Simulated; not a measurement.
**Magnetic state of 1 ML Cr on Cu(111), fcc site, 2 substrate layers from several starts**

Aim: find out whether 1 ML Cr on Cu(111), fcc site, 2 substrate layers carries moments, and which collinear order costs least.

Main program and level: unnamed code; PBE; plane-wave spin-polarised DFT, collinear, PAW, self-consistent single point; PAW set soft_1.

## (1) The starting structure

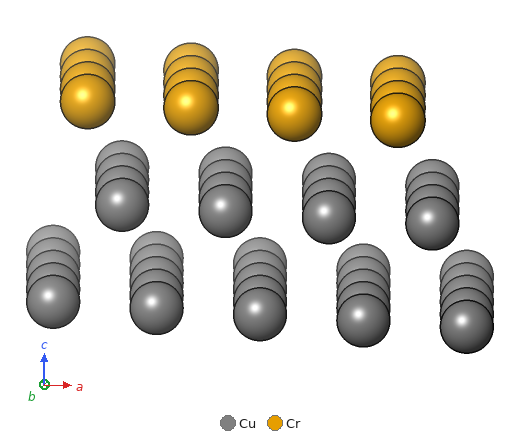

The starting structure, seen nearly edge on (copper grey, chromium orange). 4×4×1 cells are drawn. Some periodic images of atoms are drawn too.

The cell holds 3 atoms: 2 Cu and 1 Cr. Cell: a = 2.556 Å, b = 2.556 Å, c = 18.177 Å, α = 90.0°, β = 90.0°, γ = 120.0°. pseudomorphic film on the measured substrate lattice, hard-sphere layer spacings, unrelaxed, 14 A of vacuum. Vacuum lies along c.

## (2) Order 1, typed as ferro +

The first start has every moment pointing the same way.

Contents of input.yaml:

```yaml
crystal:
  lattice:
    - [2.556191, 0.0, 0.0]
    - [-1.278096, 2.213726, 0.0]
    - [0.0, 0.0, 18.176575]
  atoms:
    - { symbol: Cu, position: [0.0, 0.0, 0.385111] }
    - { symbol: Cu, position: [0.666667, 0.333333, 0.499936] }
    - { symbol: Cr, position: [0.333333, 0.666667, 0.614889], spin: 2.5 }
magnetization:
  spin_polarized: true
kpoints:
  mp_grid: { grid: [16, 16, 1] }
hamiltonian:
  xc: pbe
  pseudopotentials: { kind: paw, paw: { folder: soft_1 } }
scf:
  occupations: { method: fermi_dirac, width: 0.1 }
  lower_state_search: "off"
checkpoint:
  write: ground.run
  compress: false
  write_wavefunctions: false
  write_every: 100000
```

Run with:

```sh
$ dft run input.yaml --threads 4 --pin off --max-ram 8192MiB --backend cpu --events-out ev --progress --plain --runs-dir out
```

Numbers of over 12 decimals in the logs are rounded to 6 here.

Output:

```text
Warning: the atoms were moved onto the symmetric positions of the space group found under crystal.symmetry.tolerance 1.0e-5 (fractional; no operation is sought that the atoms, as they stand in a round, miss by more than twice it, and no atom is moved by as much as it), and the run uses the moved positions. Before a round's move an operation carried an atom to 2.56e-6 Å from where it should land, the largest such dist [...]
Engine: dft, aarch64-unknown-linux-gnu
Pseudopotentials: kind: paw
Pseudopotential: Cu, paw, valence charge 19, recommended cutoff 420 eV (normal), soft_1/Cu.paw
Pseudopotential: Cr, paw, valence charge 14, recommended cutoff 420 eV (normal), soft_1/Cr.paw
Functional definition: PBE
  parameter kappa = 0.804
  parameter beta = 0.066725
  exchange = pbe_x(kappa = kappa, mu = beta*pi^2/3)
  correlation = pbe_c(beta = beta)
Crystal: 3 atoms, lattice volume = 102.856 Å³
Basis set: ecut = 420 eV, 2047 PW (Γ)
Bands: 33, of which v1, the nominal top of the filled ones, is band 26 counted from 1 (25 counted from 0)
Symmetry: 6 space group operations
Space group: P3m1 (ITA 156), of the structure as read, at distance tolerance 4.7e-5 Å
Magnetic group: BNS 156.49 (UNI 1279), of the structure as read, at distance tolerance 4.7e-5 Å
k-points: 30 of 256 (time reversal used)
Non-local potential: Cu, projectors of the file, l = 0: 3, l = 1: 2, l = 2: 3, l = 3: 1
Non-local potential: Cr, projectors of the file, l = 0: 3, l = 1: 2, l = 2: 3, l = 3: 1
PAW form: soft (Blöchl's): semilocal exchange-correlation on the pseudo side does not see the compensation charge
PAW one-centre angular grid: Cu, 590 points (default); XC on 64 Gauss nodes
PAW one-centre angular grid: Cr, 590 points (default); XC on 64 Gauss nodes
Initial density: superposition of atomic densities (neutral atoms: chi_scale 0, normalization atom)
Starting moments: Σ|m| = 2.5 μB on 1 of 3 sites
Initial wavefunctions: pseudopotential atomic-orbital guess
Functional: x = pbe(κ = 0.804, μ = 0.219515), c = pbe(β = 0.066725)
SCF iter   1: F=—  HF=-16629.018315 eV  |F-HF|=—  |Δ(HF+E_count)|=         —  Δρ=1.04e-1 (↑1.04e-1 ↓9.76e-2)  dr2=4.14e1  dr2_m=1.62e0  M=1.467 μB ∫|m|=1.507 μB  β_m=0.30  ethr=3.10e-3  ⟨swp⟩=7.9  Hψ=9024  notcnv=0
preconditioner: auto → LDOS  [metal: Δε(μ)=0.013 eV  Ē_g=5.968 eV  σ=0.100 eV  W_gap=0.03  n_scr=14 (ndim 8)  ℏωp=19.4 eV  f_vac=0.580  D(μ)=4.38/eV (n_scr^D=16)]
spin=Collinear: LDOS preconditioning applied to the charge; magnetization (m = ρ↑ − ρ↓) channel mixes plain (no charge-response kernel on spin).
SCF iter   2: F=—  HF=-16626.497280 eV  |F-HF|=—  |Δ(HF+E_count)|=    2.52e0  Δρ=4.18e-2 (↑2.46e-2 ↓4.18e-2)  dr2=2.05e1  dr2_m=4.21e-1  M=1.709 μB ∫|m|=1.750 μB  β_m=0.30  ethr=3.10e-3  ⟨swp⟩=2.8  Hψ=4722  notcnv=0  defer=21
SCF iter   3: F=—  HF=-16626.323864 eV  |F-HF|=—  |Δ(HF+E_count)|=   1.73e-1  Δρ=4.89e-2 (↑3.41e-2 ↓4.89e-2)  dr2=1.89e1  dr2_m=2.03e-1  M=1.717 μB ∫|m|=1.755 μB  β_m=0.30  ethr=3.10e-3  ⟨swp⟩=2.1  Hψ=3512  notcnv=0  defer=25
SCF iter   4: F=—  HF=-16626.071725 eV  |F-HF|=—  |Δ(HF+E_count)|=   2.52e-1  Δρ=3.16e-2 (↑2.03e-2 ↓3.16e-2)  dr2=8.70e0  dr2_m=6.24e-2  M=1.777 μB ∫|m|=1.817 μB  β_m=0.30  ethr=3.10e-3  ⟨swp⟩=2.6  Hψ=2849  notcnv=0  defer=25
SCF iter   5: F=—  HF=-16625.899443 eV  |F-HF|=—  |Δ(HF+E_count)|=   1.72e-1  Δρ=1.32e-2 (↑1.06e-2 ↓1.32e-2)  dr2=2.67e-1  dr2_m=9.82e-2  M=1.651 μB ∫|m|=1.686 μB  β_m=0.30  ethr=3.10e-3  ⟨swp⟩=2.0  Hψ=2761  notcnv=0  defer=23
SCF iter   6: F=—  HF=-16625.928780 eV  |F-HF|=—  |Δ(HF+E_count)|=   2.93e-2  Δρ=1.03e-2 (↑9.64e-3 ↓1.03e-2)  dr2=6.21e-2  dr2_m=8.06e-2  M=1.592 μB ∫|m|=1.626 μB  β_m=0.30  ethr=5.13e-4  ⟨swp⟩=2.1  Hψ=2488  notcnv=0  defer=23
SCF iter   7: F=—  HF=-16625.968314 eV  |F-HF|=—  |Δ(HF+E_count)|=   3.95e-2  Δρ=8.44e-3 (↑8.44e-3 ↓8.13e-3)  dr2=1.27e-2  dr2_m=6.32e-2  M=1.545 μB ∫|m|=1.578 μB  β_m=0.30  ethr=1.20e-4  ⟨swp⟩=2.6  Hψ=3312  notcnv=0  defer=23
SCF iter   8: F=—  HF=-16625.979519 eV  |F-HF|=—  |Δ(HF+E_count)|=   1.12e-2  Δρ=7.80e-3 (↑7.80e-3 ↓7.51e-3)  dr2=5.11e-3  dr2_m=5.41e-2  M=1.492 μB ∫|m|=1.523 μB  β_m=0.30  ethr=2.44e-5  ⟨swp⟩=2.3  Hψ=3252  notcnv=0  defer=22
SCF iter   9: F=—  HF=-16625.987144 eV  |F-HF|=—  |Δ(HF+E_count)|=   7.62e-3  Δρ=6.66e-3 (↑6.54e-3 ↓6.66e-3)  dr2=3.14e-3  dr2_m=4.07e-2  M=1.455 μB ∫|m|=1.485 μB  β_m=0.30  ethr=9.83e-6  ⟨swp⟩=1.8  Hψ=2510  notcnv=0  defer=22
SCF iter  10: F=—  HF=-16625.993604 eV  |F-HF|=—  |Δ(HF+E_count)|=   6.46e-3  Δρ=5.86e-3 (↑5.86e-3 ↓5.71e-3)  dr2=1.00e-3  dr2_m=3.15e-2  M=1.421 μB ∫|m|=1.450 μB  β_m=0.30  ethr=6.03e-6  ⟨swp⟩=2.5  Hψ=3112  notcnv=0  defer=22
[...]
spin-set hold released at iteration 15 (site moments' squared step at or under half its running peak, from the soft ceiling on): the magnetisation degrees of freedom join the quasi-Newton model from the next iteration; the mixer history was flushed
[...]
SCF iter  29: F=—  HF=-16626.038125 eV  |F-HF|=—  |Δ(HF+E_count)|=   6.93e-7  Δρ=1.85e-5 (↑1.85e-5 ↓1.52e-5)  dr2=8.86e-7  dr2_m=2.66e-8  M=-0.002 μB ∫|m|=0.002 μB  β_m=0.65  ethr=1.51e-9  ⟨swp⟩=3.0  Hψ=4329  notcnv=0  defer=17
iter 30 did not close the SCF: its close was put off for a magnetic moment that had not settled (scf_convergence_deferred on its scf_iter line)
SCF iter  30: F=-16626.038125 eV  HF=-16626.038125 eV  |F-HF|=3.75e-8  |Δ(HF+E_count)|=   6.99e-8  Δρ=6.40e-6 (↑3.86e-6 ↓6.40e-6)  dr2=6.35e-8  dr2_m=5.95e-9  M=0.000 μB ∫|m|=0.000 μB  β_m=0.67  ethr=1.92e-10  ⟨swp⟩=1.5  Hψ=5278  notcnv=0
iter 31 did not close the SCF: its close was put off for a magnetic moment that had not settled (scf_convergence_deferred on its scf_iter line)
SCF iter  31: F=-16626.038125 eV  HF=-16626.038125 eV  |F-HF|=1.00e-8  |Δ(HF+E_count)|=   1.62e-8  Δρ=2.76e-6 (↑2.76e-6 ↓2.72e-6)  dr2=1.62e-8  dr2_m=1.83e-9  M=0.000 μB ∫|m|=0.000 μB  β_m=0.71  ethr=1.22e-10  ⟨swp⟩=1.0  Hψ=5068  notcnv=0
iter 32 did not close the SCF: its close was put off for a magnetic moment that had not settled (scf_convergence_deferred on its scf_iter line)
SCF iter  32: F=-16626.038125 eV  HF=-16626.038125 eV  |F-HF|=5.29e-9  |Δ(HF+E_count)|=   7.30e-9  Δρ=1.46e-6 (↑1.36e-6 ↓1.46e-6)  dr2=5.28e-9  dr2_m=1.52e-10  M=0.000 μB ∫|m|=0.000 μB  β_m=0.63  ethr=3.12e-11  ⟨swp⟩=1.0  Hψ=5257  notcnv=0
iter 33 did not close the SCF: its close was put off for a magnetic moment that had not settled (scf_convergence_deferred on its scf_iter line)
SCF iter  33: F=-16626.038125 eV  HF=-16626.038125 eV  |F-HF|=3.64e-11  |Δ(HF+E_count)|=  1.31e-10  Δρ=3.64e-7 (↑3.60e-7 ↓3.64e-7)  dr2=2.51e-10  dr2_m=7.82e-11  M=0.000 μB ∫|m|=0.000 μB  β_m=0.68  ethr=1.02e-11  ⟨swp⟩=1.1  Hψ=5081  notcnv=0
SCF iter  34: F=-16626.038125 eV  HF=-16626.038125 eV  |F-HF|=2.66e-10  |Δ(HF+E_count)|=  2.91e-10  Δρ=3.70e-7 (↑3.34e-7 ↓3.70e-7)  dr2=3.23e-10  dr2_m=1.19e-11  M=0.000 μB ∫|m|=0.000 μB  ethr=1.00e-12  ⟨swp⟩=1.4  Hψ=6249  notcnv=0
WARN: the starting moments were not kept: the SCF closed with an absolute magnetisation of 1.8e-5 μB, where they sum to 2.5 μB in size (1 site). That is at most 0.1 of that sum. Measured as dr2_m measures the in/out step, that magnetisation stands 2.6e-10 eV from none, at or under the dr2_threshold of 1.0e-7 eV: it is no larger than a step whose dr2_m would equal this threshold. The system may hold no moment; this SC [...]
SCF 1 converged in 34 iterations: F = -16626.038125 eV  dr2 = 3.23e-10
  greatest PAW one-centre occupation: 1.000 electrons in one spin orbital (limit 2), on the Cr atom at site 2 (counted from 0), in its partial waves of l = 0
SCF converged after 34 iterations
Magnetization: 0.0000 μB (26.0000 up, 26.0000 down)
Absolute magnetization: 0.0000 μB (∫|ρ↑−ρ↓|, with the PAW one-centre terms)
Spin contamination: 0.0000 ħ² per cell (⟨S²⟩ above its minimum at these occupations)
Per-site moments (μB) at R_I (Å): [(1.0132199069441469e-7, 1.054429), (1.092297099773712e-6, 1.054429), (1.3957321257324762e-5, 1.054429)]
Free energy (F): -16626.038125 eV
Harris-Foulkes:  -16626.038125 eV  (|F-HF|=2.66e-10)
Internal energy: -16625.937099 eV  (E = F + TS)
E sigma→0 (E₀):  -16625.987612 eV
Entropy (-TS):   -0.101026 eV (-33.675 meV/atom)
Fermi energy:    2.756428 eV
--- Per-component energies (eV) ---
  E_band       = -1621.166350
  E_kinetic    = 823.493951
  E_local      = -70861.888035  (includes V_loc(G=0)·N_el)
  E_nonlocal   = 1824.277605
  E_hartree    = 34335.667877
  E_xc         = -251.222980
  E_vxc        = -322.019953  (∫ρ·V_xc dr)
  E_paw        = -4850.535856  (= ΣΔE_a)
  E_vpaw       = -1756.366442  (= ΣTr[D̂ρ^β])
  E_aug_tail   = 0.002584  (compensation charges beyond the density's cutoff)
  E_ewald      = 22354.267755
  E_smearing   = -0.101026  (= −TS)
  E_closure    = 0.000000  (closes the sum)
  Σ components = -16626.038125   (vs F -16626.038125, Δ=0.00e0)
```

The job ended after 14 s (4 threads of Arm Neoverse V2, shared host; peak memory 0.44 GiB; 52 s of CPU time).

The site moment vanishes on all atoms.

The run ends non-magnetic by the rule used here (no moment over 0.15 μB; the largest is 0.000).

## (3) Run 2 (antiferro q=(0,1/2,0) +−)

Wavevectors q are in fractions of the reciprocal vectors of the first cell as typed.

Opposed moments come next; the k mesh has the same density, so that energies compare.

The cell is doubled to 6 atoms to hold this order.

input.yaml, the sections that differ from step 2:

```yaml
crystal:
  lattice:
    - [2.556191, 0.0, 0.0]
    - [-2.556192, 4.427452, 0.0]
    - [0.0, 0.0, 18.176575]
  atoms:
    - { symbol: Cu, position: [0.0, 0.0, 0.385111] }
    - { symbol: Cu, position: [0.0, 0.5, 0.385111] }
    - { symbol: Cu, position: [0.666667, 0.1666665, 0.499936] }
    - { symbol: Cu, position: [0.666667, 0.6666665, 0.499936] }
    - { symbol: Cr, position: [0.333333, 0.3333335, 0.614889], spin: 2.5 }
    - { symbol: Cr, position: [0.333333, 0.8333335, 0.614889], spin: -2.5 }
kpoints:
  mp_grid: { grid: [16, 8, 1] }
# magnetization, hamiltonian, scf, checkpoint: as in step 2
```

Output:

```text
[...]
Crystal: 6 atoms, lattice volume = 205.712 Å³
Basis set: ecut = 420 eV, 4063 PW (Γ)
Bands: 66, of which v1, the nominal top of the filled ones, is band 52 counted from 1 (51 counted from 0)
Symmetry: 2 space group operations
[...]
k-points: 41 of 128 (time reversal used)
[...]
Starting moments: Σ|m| = 5 μB on 2 of 6 sites
Starting magnetic order: antiferromagnet; a translation exchanges its spin sublattices: spin-degenerate at every k-point
[...]
SCF iter   1: F=—  HF=-33258.660562 eV  |F-HF|=—  |Δ(HF+E_count)|=         —  Δρ=9.48e-2 (↑9.48e-2 ↓9.48e-2)  dr2=7.84e1  dr2_m=1.64e0  M=0.000 μB ∫|m|=3.867 μB  β_m=0.30  ethr=3.10e-3  ⟨swp⟩=8.4  Hψ=12098  notcnv=0  defer=45
[...]
SCF iter   8: F=—  HF=-33252.387498 eV  |F-HF|=—  |Δ(HF+E_count)|=   3.94e-3  Δρ=1.02e-3 (↑1.02e-3 ↓1.02e-3)  dr2=9.09e-3  dr2_m=4.39e-4  M=0.000 μB ∫|m|=5.183 μB  β_m=0.30  ethr=5.54e-6  ⟨swp⟩=2.0  Hψ=4006  notcnv=0  defer=113
[...]
spin-set hold released at iteration 8 (site moments contracting): the magnetisation degrees of freedom join the quasi-Newton model from the next iteration; the mixer history was flushed
SCF iter   9: F=—  HF=-33252.389619 eV  |F-HF|=—  |Δ(HF+E_count)|=   2.12e-3  Δρ=6.94e-4 (↑6.94e-4 ↓6.94e-4)  dr2=4.69e-3  dr2_m=4.55e-4  M=0.000 μB ∫|m|=5.194 μB  β_m=0.62  ethr=5.54e-6  ⟨swp⟩=1.0  Hψ=2741  notcnv=0  defer=112
[...]
SCF iter  18: F=-33252.393022 eV  HF=-33252.393022 eV  |F-HF|=2.04e-8  |Δ(HF+E_count)|=   2.46e-7  Δρ=2.50e-6 (↑2.50e-6 ↓2.50e-6)  dr2=2.71e-8  dr2_m=3.39e-9  M=0.000 μB ∫|m|=5.315 μB  ethr=9.62e-11  ⟨swp⟩=2.9  Hψ=5296  notcnv=0
SCF 1 converged in 18 iterations: F = -33252.393022 eV  dr2 = 2.71e-8
[...]
SCF converged after 18 iterations
Magnetization: 0.0000 μB (52.0000 up, 52.0000 down)
Absolute magnetization: 5.3425 μB (∫|ρ↑−ρ↓|, with the PAW one-centre terms)
[...]
Per-site moments (μB) at R_I (Å): [(-0.00363516, 1.054429), (0.00363516, 1.054429), (0.018344, 1.054429), (-0.018344, 1.054429), (2.301706, 1.054429), (-2.301706, 1.054429)]
Free energy (F): -33252.393022 eV
[...]
Internal energy: -33252.223881 eV  (E = F + TS)
E sigma→0 (E₀):  -33252.308452 eV
Entropy (-TS):   -0.169141 eV (-28.190 meV/atom)
Fermi energy:    2.876743 eV
[...]
```

Wall time 16 s (4 threads); peak memory 0.94 GiB.

Site moment by atom:

| atom | site moment (μB) |
| --- | --- |
| Cu1 | 0.00 |
| Cu2 | 0.00 |
| Cu3 | 0.02 |
| Cu4 | -0.02 |
| Cr5 | 2.30 |
| Cr6 | -2.30 |

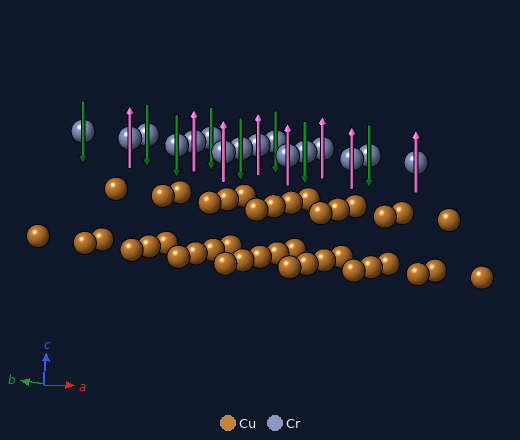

Site moment as arrows, the longest 2.30 μB. Up and down stand for the sign. Arrows give size and sign along the axis of quantisation, drawn up and down the page. The two directions have two colours. 4×2×1 cells are drawn. Some periodic images of atoms are drawn too.

The run ends antiferromagnetic, with moments up to 2.30 μB, 52.8 meV an atom below the first run in free energy.

## (4) Energies of the orders

Lowest of the starts tried; no proof of the ground state; «order kept» is no where a typed moment turned over or fell under 0.15 μB. Ranking, by row:

| typed order | final state | order kept | energy over the lowest (meV an atom) | energy (meV a magnetic atom) | largest moment (μB) | net moment (μB a cell) | atoms |
| --- | --- | --- | --- | --- | --- | --- | --- |
| antiferro q=(0,1/2,0) +- | antiferromagnetic | yes | 0 | 0 | 2.302 | 0 | 6 |
| ferro + | non-magnetic | no | 52.8 | 158.4 | 0 | 0 | 3 |

## (5) Summary of results

* lowest state found: antiferromagnetic (typed antiferro q=(0,1/2,0) +−)
* largest site moment in that state: 2.30 μB
* net moment a cell in that state: 0 μB
* next state: non-magnetic, 158 meV a magnetic atom higher

What this shows: Of the runs that finished, the antiferromagnetic state from the start «antiferro q=(0,1/2,0) +−» lies lowest, with moments up to 2.30 μB, 158 meV a magnetic atom below the next, a non-magnetic state. That difference is the free energy gained by forming the moments at this smearing; at zero width it is larger. 1 of 2 starts lost or turned typed moments, so their energies belong to the state reached, not the one typed. A coupling run on the lowest state with moments reads a negative rotation (-206 meV a cell at q = (0.38, -0.38, 0.00) of its cell, a point of a coarse mesh), so another order, collinear or not, may lie lower; for orders in the ranking the self-consistent energies outweigh this reading.

To bear in mind: Only free energies at a smearing of 0.1 eV are compared; with states at the Fermi level the differences shift at zero width. Only 2 distinct end states were reached, which is no proof of the ground state: further patterns and wavevectors are not in the ranking. The program's own search for lower states was off in the run that this rests on.

[Logs and program files are shortened in this print: banners, set-up blocks, solver, clock and traceback lines can be left out without a mark of their own.]

[Logs are printed without paths, hosts, clocks, repeated set-up lines and the standing remarks that a program may print on its own settings, such as how far it seeks lower states.]

[Hosts, paths, dates, database ids (printed as entryN), source tags and the programs' standing remarks are cut or masked in the printed files.]

[Where a cell is said to come from a database of computed structures, the database is the Materials Project.]
